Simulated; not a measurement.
## Run report: Al$_{48}$N$_{47}$ (charge +3), geometry relaxation (part 1 of 3)

Al$_{48}$N$_{47}$ (defect cell, 95 atoms in the cell, total charge +3), computed with DFT, PBEsol, PAW, plane waves.

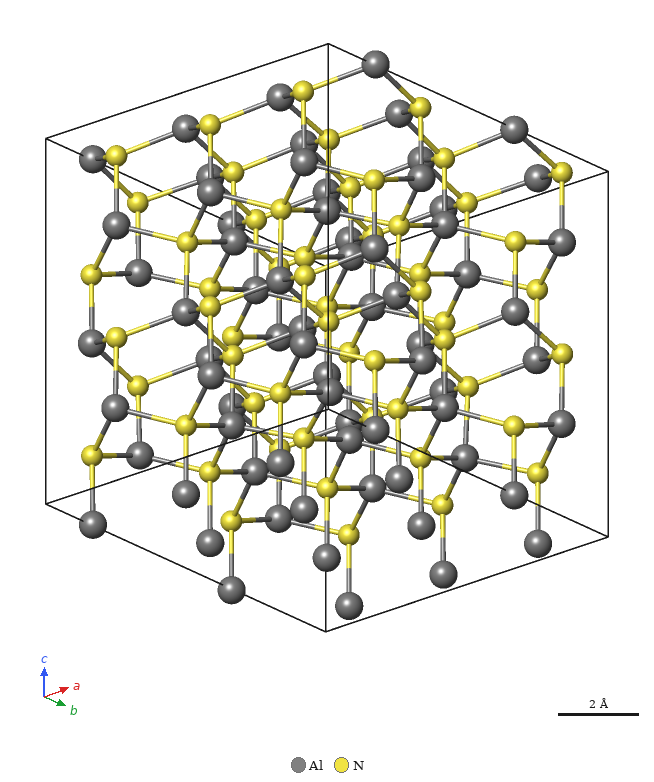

The starting structure (ball-and-stick view of the cell of the calculation, seen at an oblique angle). An atom can appear more than once, as a periodic image. Near neighbours in the periodic cell (some may lie outside the picture): Al has 4 N at 1.81 to 1.98 Å; Al has 3 N at 1.85 to 1.95 Å; N has 4 Al at 1.81 to 1.98 Å.

## Input
```yaml
crystal:
  lattice:
    - [9.341448, 0.000000, 0.000000]
    - [0.000000, 10.786575, 0.000000]
    - [0.000000, 0.000000, 9.967057]
  atoms:
    - { symbol: Al, position: [0.164328, 0.082619, 0.248806] }
    - { symbol: Al, position: [0.167226, 0.084098, 0.748399] }
    - { symbol: Al, position: [0.002809, 0.333739, 0.249114] }
    - { symbol: Al, position: [0.998916, 0.333200, 0.749004] }
    - { symbol: Al, position: [0.503509, 0.083975, 0.250423] }
    - { symbol: Al, position: [0.501865, 0.083443, 0.751918] }
    - { symbol: Al, position: [0.329690, 0.332117, 0.245760] }
    - { symbol: Al, position: [0.335286, 0.335212, 0.748303] }
    - { symbol: Al, position: [0.165694, 0.580223, 0.248485] }
    - { symbol: Al, position: [0.165655, 0.583410, 0.745927] }
    - { symbol: Al, position: [0.000701, 0.832180, 0.250536] }
    - { symbol: Al, position: [0.001638, 0.832787, 0.746686] }
    - { symbol: Al, position: [0.830965, 0.082711, 0.249885] }
    - { symbol: Al, position: [0.833271, 0.082306, 0.747643] }
    - { symbol: Al, position: [0.673427, 0.336066, 0.249242] }
    - { symbol: Al, position: [0.666182, 0.332805, 0.745722] }
    - { symbol: Al, position: [0.497971, 0.583257, 0.250587] }
    - { symbol: Al, position: [0.500797, 0.586658, 0.751708] }
    - { symbol: Al, position: [0.333271, 0.831106, 0.246857] }
    - { symbol: Al, position: [0.328945, 0.834255, 0.745439] }
    - { symbol: Al, position: [0.837494, 0.580188, 0.248469] }
    - { symbol: Al, position: [0.834114, 0.584285, 0.751520] }
    - { symbol: Al, position: [0.660410, 0.830967, 0.244872] }
    - { symbol: Al, position: [0.668010, 0.831601, 0.745691] }
    - { symbol: Al, position: [0.999634, 0.165479, 0.497531] }
    - { symbol: Al, position: [0.002316, 0.166270, 0.000918] }
    - { symbol: Al, position: [0.332242, 0.164677, 0.496096] }
    - { symbol: Al, position: [0.332088, 0.165537, 0.998660] }
    - { symbol: Al, position: [0.165677, 0.418374, 0.499094] }
    - { symbol: Al, position: [0.166267, 0.419942, 0.997034] }
    - { symbol: Al, position: [0.000424, 0.667102, 0.499691] }
    - { symbol: Al, position: [0.999117, 0.665231, 0.997124] }
    - { symbol: Al, position: [0.664509, 0.165801, 0.497311] }
    - { symbol: Al, position: [0.665311, 0.166383, 0.997953] }
    - { symbol: Al, position: [0.496234, 0.416084, 0.495714] }
    - { symbol: Al, position: [0.504740, 0.413812, 0.999039] }
    - { symbol: Al, position: [0.332560, 0.668744, 0.499299] }
    - { symbol: Al, position: [0.336573, 0.664166, 0.997822] }
    - { symbol: Al, position: [0.166241, 0.916986, 0.498162] }
    - { symbol: Al, position: [0.167055, 0.915731, 0.997929] }
    - { symbol: Al, position: [0.829906, 0.415666, 0.499930] }
    - { symbol: Al, position: [0.835929, 0.418726, 0.997273] }
    - { symbol: Al, position: [0.664043, 0.668703, 0.498873] }
    - { symbol: Al, position: [0.668264, 0.667354, 0.000399] }
    - { symbol: Al, position: [0.501210, 0.915451, 0.497515] }
    - { symbol: Al, position: [0.499331, 0.917036, 0.998051] }
    - { symbol: Al, position: [0.830156, 0.916097, 0.498498] }
    - { symbol: Al, position: [0.832807, 0.918055, 0.996114] }
    - { symbol: N, position: [0.998140, 0.167113, 0.190784] }
    - { symbol: N, position: [0.996636, 0.166629, 0.685554] }
    - { symbol: N, position: [0.332446, 0.165301, 0.186176] }
    - { symbol: N, position: [0.333888, 0.168706, 0.688097] }
    - { symbol: N, position: [0.168364, 0.416020, 0.189067] }
    - { symbol: N, position: [0.169415, 0.415852, 0.691576] }
    - { symbol: N, position: [0.995991, 0.667123, 0.186954] }
    - { symbol: N, position: [0.002293, 0.666064, 0.690025] }
    - { symbol: N, position: [0.666832, 0.164781, 0.187904] }
    - { symbol: N, position: [0.667772, 0.166628, 0.690736] }
    - { symbol: N, position: [0.499186, 0.418044, 0.196377] }
    - { symbol: N, position: [0.502982, 0.417322, 0.691230] }
    - { symbol: N, position: [0.335864, 0.667173, 0.189653] }
    - { symbol: N, position: [0.334443, 0.667252, 0.686326] }
    - { symbol: N, position: [0.168606, 0.912731, 0.190547] }
    - { symbol: N, position: [0.167729, 0.914143, 0.689848] }
    - { symbol: N, position: [0.831724, 0.417742, 0.189919] }
    - { symbol: N, position: [0.835218, 0.419178, 0.690822] }
    - { symbol: N, position: [0.664057, 0.668779, 0.187363] }
    - { symbol: N, position: [0.667125, 0.663610, 0.688863] }
    - { symbol: N, position: [0.497098, 0.915761, 0.188192] }
    - { symbol: N, position: [0.502319, 0.917586, 0.687961] }
    - { symbol: N, position: [0.833351, 0.916659, 0.188050] }
    - { symbol: N, position: [0.832352, 0.915335, 0.690006] }
    - { symbol: N, position: [0.168150, 0.082883, 0.440578] }
    - { symbol: N, position: [0.167464, 0.083404, 0.937727] }
    - { symbol: N, position: [0.996371, 0.332986, 0.439585] }
    - { symbol: N, position: [0.996141, 0.332909, 0.941968] }
    - { symbol: N, position: [0.499825, 0.082667, 0.438636] }
    - { symbol: N, position: [0.498625, 0.083545, 0.936686] }
    - { symbol: N, position: [0.330051, 0.335287, 0.437519] }
    - { symbol: N, position: [0.333579, 0.333540, 0.937287] }
    - { symbol: N, position: [0.162307, 0.581347, 0.437251] }
    - { symbol: N, position: [0.163573, 0.586689, 0.940003] }
    - { symbol: N, position: [0.002907, 0.833037, 0.440930] }
    - { symbol: N, position: [0.999602, 0.834781, 0.938851] }
    - { symbol: N, position: [0.833580, 0.083905, 0.437139] }
    - { symbol: N, position: [0.830778, 0.081029, 0.941346] }
    - { symbol: N, position: [0.670147, 0.333938, 0.442045] }
    - { symbol: N, position: [0.671572, 0.333844, 0.939568] }
    - { symbol: N, position: [0.501174, 0.581929, 0.938462] }
    - { symbol: N, position: [0.333063, 0.831361, 0.440661] }
    - { symbol: N, position: [0.332177, 0.834547, 0.940581] }
    - { symbol: N, position: [0.833262, 0.583357, 0.436411] }
    - { symbol: N, position: [0.833068, 0.582464, 0.932695] }
    - { symbol: N, position: [0.665962, 0.836763, 0.440792] }
    - { symbol: N, position: [0.666655, 0.831925, 0.941649] }
  symmetry: { detect: false }
kpoints:
  mp_grid: { grid: [1, 1, 1], shift: [0.25, 0.25, 0.25] }
hamiltonian:
  xc: pbesol
total_charge: 3
scf:
  occupations: { method: fermi_dirac, width: 0.01 }
relax:
  f_tol: 0.03
  max_steps: 80
  escape_saddle: false
  adjacent_minimum: "off"
output:
  forces: true
  eigenvalues: true
  populations: true
  charged_corrections: { epsilon: 8.5 }
  write_density: true
  write_potential: true
  elf: true
  volumetric_format: npy
```

Hardware: 1 × NVIDIA H100 80GB HBM3, 4 threads of AMD EPYC, 65 GiB of memory available, shared host.

Run as:
```bash
dft run in.yaml --threads 4 --pin off --max-ram 61750MiB --runs-dir r --events-out ev --progress --plain --backend cuda --devices 0, --max-vram 37GiB
```

## Output
```
Pseudopotentials: kind: paw
Functional definition: PBEsol
  exchange = pbesol_x
  correlation = pbesol_c
Crystal: 95 atoms, lattice volume = 1004.303 Å³
Basis set: ecut = 420 eV, 19611 PW (Γ), exchange–correlation on 128×150×144 points (8 copies of the dense FFT grid, shifted against one another)
Bands: 283, of which v1, the nominal top of the filled ones, is band 188 counted from 1 (187 counted from 0)
Symmetry: 1 space group operations
k-points: 1
Non-local potential: Al, projectors of the file, l = 0: 2, l = 1: 2, l = 2: 1
Non-local potential: N, projectors of the file, l = 0: 2, l = 1: 2, l = 2: 1
PAW form: soft (Blöchl's): semilocal exchange-correlation on the pseudo side does not see the compensation charge
PAW frozen core: Al, regenerated for the run's functional, and the local potential with it (the file was generated under x = pbe(κ = 0.804, μ = 0.2195149727645171), c = pbe(β = 0.06672455060314922))
PAW frozen core: N, regenerated for the run's functional, and the local potential with it (the file was generated under x = pbe(κ = 0.804, μ = 0.2195149727645171), c = pbe(β = 0.06672455060314922))
PAW one-centre angular grid: Al, 110 points (default); XC on 64 Gauss nodes
PAW one-centre angular grid: N, 110 points (default); XC on 64 Gauss nodes
Initial density: superposition of atomic densities (neutral atoms scaled as one to the charged cell's electrons: chi_scale 0, normalization atom), corrected by the library's trained network
Initial wavefunctions: pseudopotential atomic-orbital guess
Functional: x = pbesol(κ = 0.804, μ = 0.12345679012345678), c = pbesol(β = 0.046)
SCF iter   1: F=—  HF=-43125.660104 eV  |F-HF|=—  |Δ(HF+E_count)|=         —  Δρ=1.14e-2  dr2=8.70e0  ethr=1.77e-3  ⟨swp⟩=6.0  Hψ=1295  notcnv=0  defer=34
preconditioner: auto → Resta (q_TF=auto, 2.316 Å⁻¹)  ε∞=4.1  [insulator: Δε(μ)=0.565 eV  Ē_g=12.833 eV  σ=0.010 eV  W_gap=1.00  n_scr=206 (ndim 8)  ℏωp=22.7 eV  f_vac=0.000  D(μ)=0.00/eV (n_scr^D=0)  ε∞_Penn≈4.1]
SCF iter   2: F=—  HF=-43124.542822 eV  |F-HF|=—  |Δ(HF+E_count)|=    1.12e0  Δρ=6.16e-3  dr2=9.88e-1  ethr=1.77e-3  ⟨swp⟩=3.0  Hψ=337  notcnv=0  defer=70
SCF iter   3: F=—  HF=-43124.443802 eV  |F-HF|=—  |Δ(HF+E_count)|=   9.90e-2  Δρ=2.73e-3  dr2=1.68e-1  ethr=2.63e-4  ⟨swp⟩=2.0  Hψ=197  notcnv=0  defer=90
SCF iter   4: F=—  HF=-43124.434349 eV  |F-HF|=—  |Δ(HF+E_count)|=   9.45e-3  Δρ=2.31e-3  dr2=2.52e-1  ethr=4.47e-5  ⟨swp⟩=3.0  Hψ=339  notcnv=0  defer=90
SCF iter   5: F=—  HF=-43124.423522 eV  |F-HF|=—  |Δ(HF+E_count)|=   1.08e-2  Δρ=1.03e-3  dr2=2.38e-2  ethr=4.47e-5  ⟨swp⟩=2.0  Hψ=199  notcnv=0  defer=90
SCF iter   6: F=—  HF=-43124.425147 eV  |F-HF|=—  |Δ(HF+E_count)|=   1.63e-3  Δρ=9.00e-4  dr2=2.77e-2  ethr=6.32e-6  ⟨swp⟩=1.0  Hψ=326  notcnv=0  defer=90
SCF iter   7: F=—  HF=-43124.423352 eV  |F-HF|=—  |Δ(HF+E_count)|=   1.80e-3  Δρ=5.11e-4  dr2=1.05e-2  ethr=6.32e-6  ⟨swp⟩=1.0  Hψ=193  notcnv=0  defer=90
SCF iter   8: F=—  HF=-43124.421257 eV  |F-HF|=—  |Δ(HF+E_count)|=   2.09e-3  Δρ=1.56e-4  dr2=1.20e-3  ethr=2.79e-6  ⟨swp⟩=1.0  Hψ=193  notcnv=0  defer=90
SCF iter   9: F=—  HF=-43124.421177 eV  |F-HF|=—  |Δ(HF+E_count)|=   8.00e-5  Δρ=3.47e-5  dr2=5.11e-5  ethr=3.20e-7  ⟨swp⟩=1.0  Hψ=193  notcnv=0  defer=90
SCF iter  10: F=-43124.421168 eV  HF=-43124.421175 eV  |F-HF|=6.26e-6  |Δ(HF+E_count)|=   2.51e-6  Δρ=1.21e-5  dr2=6.97e-6  ethr=5.98e-9  ⟨swp⟩=21.0  Hψ=2529  notcnv=0
SCF 1 converged in 10 iterations: F = -43124.421168 eV  dr2 = 6.97e-6
  greatest PAW one-centre occupation: 0.788 electrons in one spin orbital (limit 2), on the N atom at site 93 (counted from 0), in its partial waves of l = 0
relax step   1: F+E_penalty+E_count = -43124.42116842 eV  Δ(F+E_penalty+E_count) = +0.000e0 eV  max|allowed force component| = 1.739e0 eV/Å  Δτ_max = 0.0000 Å  (10 SCF iters, dr2 threshold 2.25e-5 eV, accepted)
Initial density: handed on by an earlier stage of this run
Initial wavefunctions: those handed on with the density
iter 1 solved again at ethr=1.08e-3 eV; its pass at ethr=3.10e-3 eV (dr2=4.07e0 eV) is discarded
SCF iter   1: F=—  HF=-43126.291502 eV  |F-HF|=—  |Δ(HF+E_count)|=         —  Δρ=8.65e-3  dr2=4.02e0  ethr=1.08e-3  ⟨swp⟩=1.0  Hψ=943  notcnv=0  defer=90
preconditioner: auto → Resta (q_TF=auto, 2.316 Å⁻¹)  ε∞=4.1  [insulator: Δε(μ)=0.575 eV  Ē_g=12.847 eV  σ=0.010 eV  W_gap=1.00  n_scr=206 (ndim 8)  ℏωp=22.7 eV  f_vac=0.000  D(μ)=0.00/eV (n_scr^D=0)  ε∞_Penn≈4.1]
SCF iter   2: F=—  HF=-43125.657292 eV  |F-HF|=—  |Δ(HF+E_count)|=   6.34e-1  Δρ=2.21e-3  dr2=7.25e-2  ethr=1.07e-3  ⟨swp⟩=2.0  Hψ=197  notcnv=0  defer=90
SCF iter   3: F=—  HF=-43125.646932 eV  |F-HF|=—  |Δ(HF+E_count)|=   1.04e-2  Δρ=1.48e-3  dr2=6.54e-2  ethr=1.93e-5  ⟨swp⟩=4.0  Hψ=471  notcnv=0  defer=90
SCF iter   4: F=—  HF=-43125.673862 eV  |F-HF|=—  |Δ(HF+E_count)|=   2.69e-2  Δρ=3.34e-3  dr2=5.59e-1  ethr=1.74e-5  ⟨swp⟩=3.0  Hψ=285  notcnv=0  defer=90  recentre
SCF iter   5: F=—  HF=-43125.642206 eV  |F-HF|=—  |Δ(HF+E_count)|=   3.17e-2  Δρ=7.22e-4  dr2=2.72e-2  ethr=1.74e-5  ⟨swp⟩=2.0  Hψ=199  notcnv=0  defer=90
SCF iter   6: F=—  HF=-43125.641161 eV  |F-HF|=—  |Δ(HF+E_count)|=   1.04e-3  Δρ=2.93e-4  dr2=4.01e-3  ethr=7.23e-6  ⟨swp⟩=1.0  Hψ=283  notcnv=0  defer=90
SCF iter   7: F=—  HF=-43125.641022 eV  |F-HF|=—  |Δ(HF+E_count)|=   1.39e-4  Δρ=1.02e-4  dr2=5.25e-4  ethr=1.07e-6  ⟨swp⟩=1.0  Hψ=193  notcnv=0  defer=90
relax step   2: F+E_penalty+E_count = -43125.64099647 eV  Δ(F+E_penalty+E_count) = -1.220e0 eV  max|allowed force component| = 1.420e0 eV/Å  Δτ_max = 0.1264 Å  (9 SCF iters, dr2 threshold 1.00e-4 eV, accepted)
preconditioner: auto → Resta (q_TF=auto, 2.316 Å⁻¹)  ε∞=4.1  [insulator: Δε(μ)=1.321 eV  Ē_g=12.868 eV  σ=0.010 eV  W_gap=1.00  n_scr=206 (ndim 8)  ℏωp=22.7 eV  f_vac=0.000  D(μ)=0.00/eV (n_scr^D=0)  ε∞_Penn≈4.1]
relax step   3: F+E_penalty+E_count = -43127.13401775 eV  Δ(F+E_penalty+E_count) = -1.493e0 eV  max|allowed force component| = 1.123e0 eV/Å  Δτ_max = 0.1951 Å  (6 SCF iters, dr2 threshold 1.00e-4 eV, accepted)
preconditioner: auto → Resta (q_TF=auto, 2.316 Å⁻¹)  ε∞=4.1  [insulator: Δε(μ)=1.774 eV  Ē_g=12.861 eV  σ=0.010 eV  W_gap=1.00  n_scr=206 (ndim 8)  ℏωp=22.7 eV  f_vac=0.000  D(μ)=0.00/eV (n_scr^D=0)  ε∞_Penn≈4.1]
relax step   4: F+E_penalty+E_count = -43127.52055171 eV  Δ(F+E_penalty+E_count) = -3.865e-1 eV  max|allowed force component| = 3.751e-1 eV/Å  Δτ_max = 0.2000 Å  (6 SCF iters, dr2 threshold 1.00e-4 eV, accepted)
preconditioner: auto → Resta (q_TF=auto, 2.316 Å⁻¹)  ε∞=4.1  [insulator: Δε(μ)=1.828 eV  Ē_g=12.862 eV  σ=0.010 eV  W_gap=1.00  n_scr=206 (ndim 8)  ℏωp=22.7 eV  f_vac=0.001  D(μ)=0.00/eV (n_scr^D=0)  ε∞_Penn≈4.1]
SCF iter   6: F=-43127.612430 eV  HF=-43127.612430 eV  |F-HF|=2.01e-7  |Δ(HF+E_count)|=   4.10e-7  Δρ=6.59e-6  dr2=5.23e-7  ethr=1.87e-9  ⟨swp⟩=18.0  Hψ=2323  notcnv=0
SCF 5 converged in 6 iterations: F = -43127.612430 eV  dr2 = 5.23e-7
  greatest PAW one-centre occupation: 0.788 electrons in one spin orbital (limit 2), on the N atom at site 91 (counted from 0), in its partial waves of l = 0
relax step   5: F+E_penalty+E_count = -43127.61243030 eV  Δ(F+E_penalty+E_count) = -9.188e-2 eV  max|allowed force component| = 1.993e-1 eV/Å  Δτ_max = 0.1483 Å  (6 SCF iters, dr2 threshold 1.57e-5 eV, accepted)
```

Cost: the PBEsol relaxation behind this (95 atoms in its input) took 37 s (wall time) on one NVIDIA H100 GPU, with 4 threads of AMD EPYC 7R13. The machine was shared, so the time is rough. The program was a development build.
